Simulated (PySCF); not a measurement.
**BSiN2H2F3: geometry relaxation**

The run: geometry relaxation of BSiN2H2F3, SMILES FB1N[Si](F)(F)N1. Method and program: PBE0-D3(BJ)/def2-SVP geometry optimisation, gas phase (PySCF 2.14.0).

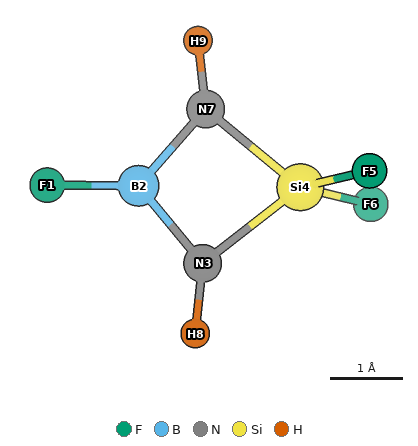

**Figure 1.** The input geometry (ball-and-stick view, seen at a tilt; atoms are numbered from 1 in the order of the input). Bond lengths as drawn: B–F 1.28 Å, B–N 1.42 to 1.44 Å, F–Si 1.56 to 1.60 Å, H–N 0.98 to 1.01 Å and N–Si 1.74 Å.

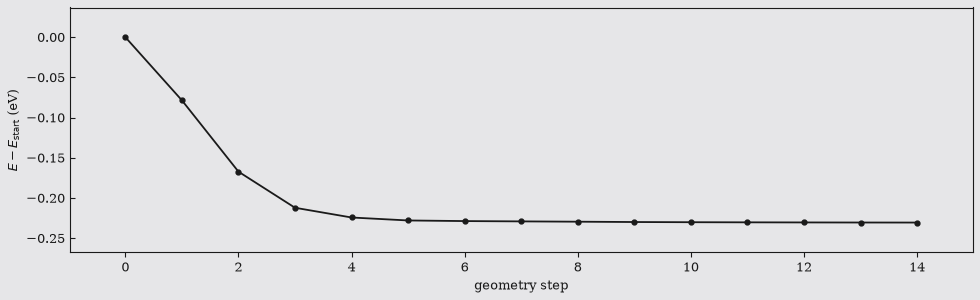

**Figure 2.** Progress of the relaxation, step by step (steps are counted from 0).

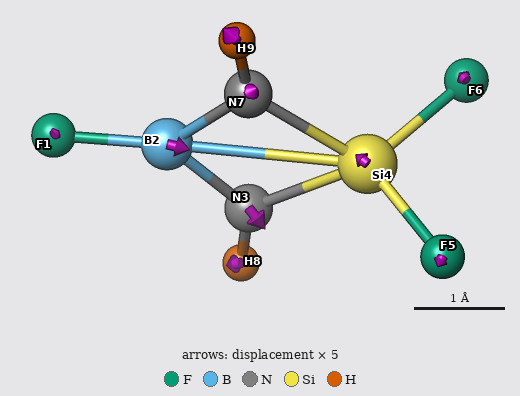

**Figure 3.** The starting structure with the displacements as pink arrows, magnified 5 times (ball-and-stick view, seen at a tilt). The two geometries are laid on each other by the best rigid fit. N3 moves most after the best rigid fit: 0.063 Å. Largest moves by element: N 0.063 Å, H 0.056 Å, B 0.054 Å, Si 0.037 Å, F 0.029 Å. Among the contacts that change: B2–Si4 2.266 → 2.182 Å, Si4–F5 1.556 → 1.606 Å, F1–B2 1.280 → 1.323 Å, N3–Si4 1.740 → 1.714 Å. Among the angles that change: Si4–N3–H8 133.9° → 141.1°, Si4–N7–H9 136.5° → 141.1°, N3–Si4–N7 78.3° → 82.8°. Over 14 geometry steps the energy falls by 0.231 eV. Largest force component: 3.1 eV/Å at the start, 0.015 eV/Å at the end. (Atoms are counted from 1 in the order of the input.)

These pictures come from the run below.

Input
```
{"job": {"xc": "PBE0", "basis": "def2-SVP", "d3": "d3bj", "grid": 2, "kind": "geom", "shake": 0.01}, "charge": 0, "multiplicity": 1}
F     -1.498269     1.948991    -0.397127
B     -0.734144     0.942296    -0.194551
N     -0.012243     0.574096     0.976034
Si     0.658090    -0.809723     0.161423
F      2.189833    -0.935516    -0.083568
F      0.255210    -2.251346     0.718272
N     -0.347603    -0.125323    -1.076671
H      0.122659     0.982118     1.891653
H     -0.589285    -0.348741    -2.004013
```

The first line tells a small driver script what to run in PySCF; the rest is the geometry in Å.

Command:
```bash
OMP_NUM_THREADS=1 python <driver script> task.json out
```

The program's output
```
step   0  E = -723.89554784  max force = 0.059483
step   1  E = -723.89843360  max force = 0.022764
step   2  E = -723.90169327  max force = 0.018533
step   3  E = -723.90334338  max force = 0.010216
step   4  E = -723.90378858  max force = 0.004122
step   5  E = -723.90392419  max force = 0.002041
step   6  E = -723.90395220  max force = 0.001145
step   7  E = -723.90396663  max force = 0.000882
step   8  E = -723.90398046  max force = 0.001310
step   9  E = -723.90399572  max force = 0.001339
step  10  E = -723.90400429  max force = 0.000689
step  11  E = -723.90400978  max force = 0.000495
step  12  E = -723.90401429  max force = 0.000595
step  13  E = -723.90401805  max force = 0.000635
step  14  E = -723.90401997  max force = 0.000298
optimisation converged
```

Trajectory as extended XYZ (Å, eV, eV/Å), 15 frames, from step=0 to step=14
```
9
Properties=species:S:1:pos:R:3:forces:R:3 step=0 energy=-19698.20119
F    -1.4983    1.9490   -0.3971   -1.3120   1.6377  -0.3950
B    -0.7341    0.9423   -0.1946    1.4280  -1.9346   0.1503
N    -0.0122    0.5741    0.9760    1.1265  -0.2738   1.8003
Si    0.6581   -0.8097    0.1614   -3.0587   1.4834  -0.1280
F     2.1898   -0.9355   -0.0836    1.9466  -0.0141  -0.2673
F     0.2552   -2.2513    0.7183   -0.0810  -0.3230   0.1625
N    -0.3476   -0.1253   -1.0767    0.5133  -0.5200   0.0657
H     0.1227    0.9821    1.8917   -0.1977   0.1208  -0.2215
H    -0.5893   -0.3487   -2.0040   -0.3651  -0.1765  -1.1671
9
Properties=species:S:1:pos:R:3:forces:R:3 step=1 energy=-19698.27972
F    -0.5088    2.2989   -0.7133    0.2746   0.1317  -0.1595
B    -0.1651    1.0726   -0.3543   -0.7812   0.2082   0.2003
N     0.1627    0.6155    0.9736   -0.3757  -0.3018  -0.2333
Si    0.1454   -0.9679    0.3069    1.1706   0.4279  -0.1669
F     1.6519   -1.5291    0.2817   -0.0346  -0.6169   0.1062
F    -0.7512   -2.1609    0.8859   -0.1222   0.1486  -0.0636
N    -0.2268   -0.1323   -1.1461   -0.1873  -0.1486   0.2502
H     0.2397    1.0889    1.8542    0.0353   0.1095   0.0982
H    -0.5027   -0.3072   -2.0971    0.0206   0.0415  -0.0317
9
Properties=species:S:1:pos:R:3:forces:R:3 step=2 energy=-19698.36842
F    -0.5354    2.3089   -0.7264    0.2331   0.0155   0.0010
B    -0.1888    1.0874   -0.3492   -0.5978  -0.0627   0.0428
N     0.1623    0.6196    0.9711   -0.1986   0.0440   0.0324
Si    0.1831   -0.9593    0.3039    0.9530   0.1131  -0.2190
F     1.6537   -1.6165    0.2908   -0.0878  -0.1809   0.0427
F    -0.7291   -2.1430    0.8740   -0.2832   0.0910   0.0266
N    -0.2210   -0.1234   -1.1382   -0.1232  -0.0214   0.0979
H     0.2263    1.0994    1.8529    0.0571   0.0001   0.0065
H    -0.5060   -0.2946   -2.0875    0.0474   0.0014  -0.0308
9
Properties=species:S:1:pos:R:3:forces:R:3 step=3 energy=-19698.41332
F    -0.5639    2.3130   -0.7149    0.0891  -0.0361  -0.0237
B    -0.2232    1.0884   -0.3457   -0.2073  -0.0963   0.0917
N     0.1647    0.6269    0.9683   -0.0955   0.0086  -0.0053
Si    0.2250   -0.9505    0.2950    0.5253  -0.1391  -0.0002
F     1.6558   -1.6915    0.3016   -0.0632   0.1250  -0.0221
F    -0.7292   -2.1057    0.8643   -0.2595   0.0980   0.0323
N    -0.2105   -0.1215   -1.1383   -0.1127   0.1206  -0.0442
H     0.2226    1.1113    1.8493    0.0609  -0.0492  -0.0227
H    -0.4961   -0.2919   -2.0882    0.0628  -0.0315  -0.0058
9
Properties=species:S:1:pos:R:3:forces:R:3 step=4 energy=-19698.42543
F    -0.5794    2.3071   -0.7167    0.0118   0.0035   0.0321
B    -0.2419    1.0850   -0.3395   -0.0064  -0.1005  -0.0171
N     0.1669    0.6241    0.9678   -0.0677   0.1073   0.0600
Si    0.2444   -0.9477    0.2920    0.2000  -0.2120  -0.0206
F     1.6629   -1.7080    0.3026   -0.0536   0.1295  -0.0202
F    -0.7444   -2.0771    0.8630   -0.1058   0.0889   0.0040
N    -0.2067   -0.1188   -1.1384   -0.0856   0.0443  -0.0327
H     0.2298    1.1042    1.8503    0.0528  -0.0327  -0.0035
H    -0.4866   -0.2905   -2.0898    0.0545  -0.0284  -0.0020
9
Properties=species:S:1:pos:R:3:forces:R:3 step=5 energy=-19698.42912
F    -0.5863    2.3041   -0.7082   -0.0301   0.0069  -0.0069
B    -0.2509    1.0796   -0.3381    0.0805  -0.0113   0.0142
N     0.1667    0.6238    0.9681   -0.0516   0.0057  -0.0085
Si    0.2517   -0.9476    0.2891    0.0255  -0.1050   0.0307
F     1.6682   -1.7055    0.3007   -0.0241   0.0547  -0.0080
F    -0.7582   -2.0578    0.8626   -0.0045   0.0364  -0.0098
N    -0.2061   -0.1210   -1.1408   -0.0691   0.0348   0.0025
H     0.2374    1.0998    1.8519    0.0349  -0.0098  -0.0084
H    -0.4775   -0.2970   -2.0937    0.0386  -0.0125  -0.0058
9
Properties=species:S:1:pos:R:3:forces:R:3 step=6 energy=-19698.42989
F    -0.5874    2.3032   -0.7089   -0.0198   0.0053   0.0036
B    -0.2508    1.0791   -0.3375    0.0589   0.0020  -0.0076
N     0.1657    0.6224    0.9682   -0.0474   0.0102   0.0106
Si    0.2501   -0.9488    0.2895    0.0003  -0.0289  -0.0040
F     1.6696   -1.6985    0.2996   -0.0049   0.0016   0.0022
F    -0.7627   -2.0555    0.8630    0.0130   0.0083  -0.0063
N    -0.2078   -0.1209   -1.1404   -0.0580  -0.0014   0.0116
H     0.2422    1.0963    1.8523    0.0279   0.0047  -0.0013
H    -0.4737   -0.2988   -2.0944    0.0300  -0.0018  -0.0087
9
Properties=species:S:1:pos:R:3:forces:R:3 step=7 energy=-19698.43028
F    -0.5881    2.3032   -0.7083   -0.0059  -0.0006   0.0009
B    -0.2501    1.0790   -0.3375    0.0271   0.0154  -0.0083
N     0.1640    0.6221    0.9686   -0.0402  -0.0128   0.0071
Si    0.2479   -0.9497    0.2897    0.0033   0.0322  -0.0144
F     1.6695   -1.6941    0.2993    0.0073  -0.0254   0.0056
F    -0.7644   -2.0561    0.8629    0.0092  -0.0097   0.0002
N    -0.2103   -0.1213   -1.1401   -0.0453  -0.0142   0.0203
H     0.2467    1.0956    1.8523    0.0213   0.0092  -0.0037
H    -0.4702   -0.3002   -2.0955    0.0233   0.0059  -0.0076
9
Properties=species:S:1:pos:R:3:forces:R:3 step=8 energy=-19698.43065
F    -0.5896    2.3034   -0.7080    0.0091  -0.0053   0.0006
B    -0.2501    1.0793   -0.3374   -0.0036   0.0191  -0.0095
N     0.1614    0.6218    0.9690   -0.0272  -0.0233   0.0121
Si    0.2460   -0.9504    0.2900    0.0064   0.0674  -0.0188
F     1.6688   -1.6919    0.2997    0.0131  -0.0347   0.0051
F    -0.7652   -2.0574    0.8626    0.0029  -0.0203   0.0059
N    -0.2137   -0.1216   -1.1392   -0.0295  -0.0244   0.0162
H     0.2525    1.0959    1.8515    0.0137   0.0107  -0.0047
H    -0.4650   -0.3005   -2.0969    0.0152   0.0108  -0.0069
9
Properties=species:S:1:pos:R:3:forces:R:3 step=9 energy=-19698.43107
F    -0.5914    2.3036   -0.7079    0.0237  -0.0061  -0.0001
B    -0.2513    1.0797   -0.3370   -0.0319   0.0148  -0.0090
N     0.1571    0.6215    0.9699   -0.0095  -0.0279   0.0085
Si    0.2440   -0.9506    0.2903    0.0073   0.0688  -0.0137
F     1.6675   -1.6916    0.3004    0.0123  -0.0256   0.0006
F    -0.7650   -2.0597    0.8624   -0.0032  -0.0206   0.0091
N    -0.2190   -0.1221   -1.1379   -0.0075  -0.0247   0.0130
H     0.2605    1.0975    1.8501    0.0038   0.0086  -0.0047
H    -0.4573   -0.2997   -2.0991    0.0049   0.0126  -0.0037
9
Properties=species:S:1:pos:R:3:forces:R:3 step=10 energy=-19698.43130
F    -0.5909    2.3040   -0.7081    0.0262  -0.0022  -0.0019
B    -0.2530    1.0798   -0.3367   -0.0354   0.0031  -0.0044
N     0.1533    0.6210    0.9707    0.0015  -0.0169   0.0082
Si    0.2431   -0.9505    0.2906    0.0056   0.0336  -0.0032
F     1.6666   -1.6923    0.3005    0.0050  -0.0070  -0.0036
F    -0.7637   -2.0619    0.8630   -0.0025  -0.0100   0.0063
N    -0.2230   -0.1227   -1.1367    0.0014  -0.0137   0.0020
H     0.2649    1.0993    1.8487   -0.0014   0.0047  -0.0021
H    -0.4522   -0.2981   -2.1005   -0.0004   0.0085  -0.0012
9
Properties=species:S:1:pos:R:3:forces:R:3 step=11 energy=-19698.43145
F    -0.5879    2.3045   -0.7089    0.0211   0.0038  -0.0027
B    -0.2546    1.0795   -0.3365   -0.0255  -0.0068   0.0021
N     0.1500    0.6203    0.9717    0.0045  -0.0026   0.0019
Si    0.2425   -0.9503    0.2909    0.0028  -0.0052   0.0051
F     1.6664   -1.6922    0.2995   -0.0020   0.0079  -0.0055
F    -0.7618   -2.0641    0.8641    0.0009   0.0016   0.0015
N    -0.2262   -0.1234   -1.1359    0.0032  -0.0006  -0.0015
H     0.2664    1.1007    1.8480   -0.0031  -0.0003  -0.0011
H    -0.4498   -0.2964   -2.1014   -0.0019   0.0021   0.0002
9
Properties=species:S:1:pos:R:3:forces:R:3 step=12 energy=-19698.43157
F    -0.5824    2.3053   -0.7101    0.0125   0.0079  -0.0033
B    -0.2558    1.0791   -0.3364   -0.0109  -0.0130   0.0079
N     0.1466    0.6195    0.9726    0.0043   0.0099  -0.0018
Si    0.2417   -0.9503    0.2913    0.0001  -0.0306   0.0081
F     1.6668   -1.6904    0.2976   -0.0064   0.0145  -0.0049
F    -0.7595   -2.0667    0.8657    0.0043   0.0087  -0.0026
N    -0.2294   -0.1243   -1.1350   -0.0002   0.0101  -0.0059
H     0.2661    1.1015    1.8475   -0.0026  -0.0034   0.0014
H    -0.4489   -0.2950   -2.1019   -0.0011  -0.0040   0.0010
9
Properties=species:S:1:pos:R:3:forces:R:3 step=13 energy=-19698.43168
F    -0.5751    2.3063   -0.7117    0.0040   0.0086  -0.0020
B    -0.2566    1.0786   -0.3362    0.0009  -0.0120   0.0093
N     0.1430    0.6186    0.9736    0.0022   0.0144  -0.0059
Si    0.2404   -0.9507    0.2918   -0.0015  -0.0327   0.0046
F     1.6677   -1.6867    0.2951   -0.0062   0.0112  -0.0024
F    -0.7572   -2.0697    0.8673    0.0048   0.0084  -0.0041
N    -0.2328   -0.1252   -1.1342   -0.0034   0.0140  -0.0032
H     0.2648    1.1017    1.8476   -0.0012  -0.0048   0.0024
H    -0.4491   -0.2944   -2.1020    0.0004  -0.0071   0.0012
9
Properties=species:S:1:pos:R:3:forces:R:3 step=14 energy=-19698.43173
F    -0.5702    2.3072   -0.7127    0.0005   0.0046  -0.0002
B    -0.2567    1.0784   -0.3361    0.0037  -0.0056   0.0066
N     0.1410    0.6182    0.9740    0.0014   0.0100  -0.0039
Si    0.2394   -0.9511    0.2921   -0.0013  -0.0153  -0.0002
F     1.6684   -1.6834    0.2936   -0.0029   0.0028  -0.0005
F    -0.7558   -2.0715    0.8681    0.0023   0.0029  -0.0026
N    -0.2349   -0.1256   -1.1337   -0.0047   0.0094  -0.0020
H     0.2638    1.1012    1.8479   -0.0002  -0.0033   0.0022
H    -0.4497   -0.2949   -2.1018    0.0012  -0.0055   0.0006
```

Summary

| quantity | value |
| --- | --- |
| outcome | converged |
| total energy | −723.904020 hartree |
| dipole moment | 0.68 D |
| point group | C2v |
| hardware | 1 CPU thread, shared host |
| wall time | 88 s |
| peak memory | 0.6 GiB |

Hardware: one thread of Arm Neoverse V1. The machine was shared with other jobs.
